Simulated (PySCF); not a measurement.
C$_{4}$H$_{2}$F$_{2}$N$_{2}$: frequency calculation

The run: frequency calculation of C$_{4}$H$_{2}$F$_{2}$N$_{2}$. Method and program: PBE0/pcSseg-1 displacements along normal modes, gas phase (PySCF 2.14.0).

The input sets isotopic masses.

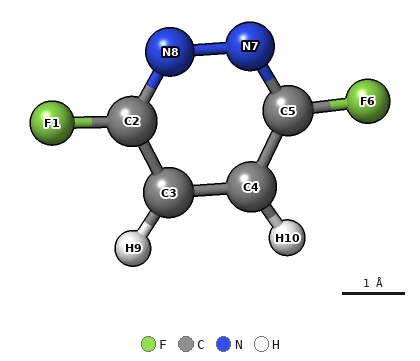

**Figure 1.** The input geometry (ball-and-stick view, seen at a tilt; atoms are numbered from 1 in the order of the input). Bond lengths as drawn: C–C 1.37 to 1.40 Å, C–F 1.33 Å, C–H 1.09 Å, C–N 1.31 Å and N–N 1.33 Å.

Input file:
```
{"job": {"xc": "PBE0", "basis": "pcSseg-1", "grid": 2, "temperatures": [100, 500], "kind": "vib", "mass_numbers": [19, 12, 12, 12, 12, 19, 14, 14, 1, 1]}, "charge": 0, "multiplicity": 1}
F      2.625531    -0.488364    -0.052074
C      1.301761    -0.428716    -0.061748
C      0.683324     0.807809     0.135958
C     -0.687953     0.801384     0.114437
C     -1.288275    -0.440859    -0.102348
F     -2.611083    -0.512931    -0.133952
N     -0.648492    -1.564588    -0.280866
N      0.678453    -1.558360    -0.260089
H      1.270338     1.707611     0.295369
H     -1.288074     1.695633     0.255202
```

The first line tells a small driver script what to run in PySCF; the rest is the geometry in Å.

Launched with:
```bash
OMP_NUM_THREADS=1 python <driver script> task.json out
```

Log:
```
mode    cm-1    km/mol   phi_rrr   E(+)/cm-1  E(-)/cm-1
  1    150.12     0.39       0.6      27.18      27.19
  2    359.25     0.00       0.2      64.99      64.85
  3    371.07     1.65      -4.1      66.66      66.96
  4    464.89     0.00       0.2      83.78      83.79
  5    490.17     4.12       0.0      88.31      88.26
  6    504.59     0.72     -17.6      90.20      91.47
  7    560.49     1.24       0.3     101.41     101.26
  8    645.42     0.26       0.0     116.20     116.21
  9    776.66     0.00       0.2     139.85     139.88
 10    789.10    44.94       0.1     142.06     142.04
 11    868.13    62.91       0.2     157.83     157.67
 12    896.47     9.45      83.6     164.40     158.38
 13    990.22     0.00      -0.1     179.96     179.83
 14   1055.94     0.16       0.0     190.17     190.13
 15   1118.79    14.85     -60.1     199.99     204.30
 16   1282.20     6.48     -44.2     229.74     232.90
 17   1282.72    98.46      -1.3     231.07     231.20
 18   1346.79     0.53     -66.4     240.16     244.94
 19   1411.49    13.77     -33.3     252.92     255.32
 20   1508.91   486.15      -0.1     271.67     271.66
 21   1640.71    14.20       0.3     295.54     295.53
 22   1669.84     3.54     180.5     307.23     294.25
 23   3227.59     0.00       1.5     583.72     583.62
 24   3240.28     2.25   -1367.5     536.82     635.13
```

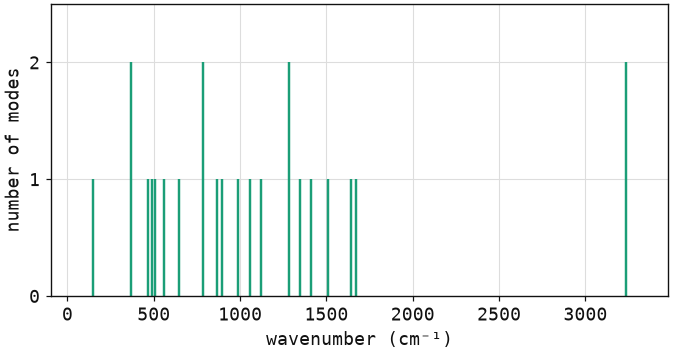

**Figure 2.** Harmonic vibrational wavenumbers from the force constants; neighbouring modes closer than 14 cm⁻¹ are counted in one stick. 24 modes from 150 to 3240 cm⁻¹, none imaginary.

Results in brief:

```tsv
quantity	value
outcome	converged
wavenumbers, lowest and highest	150 and 3240 cm⁻¹
hardware	1 CPU thread, shared host
wall time	16 min
peak memory	0.78 GiB
```

Hardware used: one thread of Intel Xeon at 2.8 GHz. The machine was shared with other jobs.
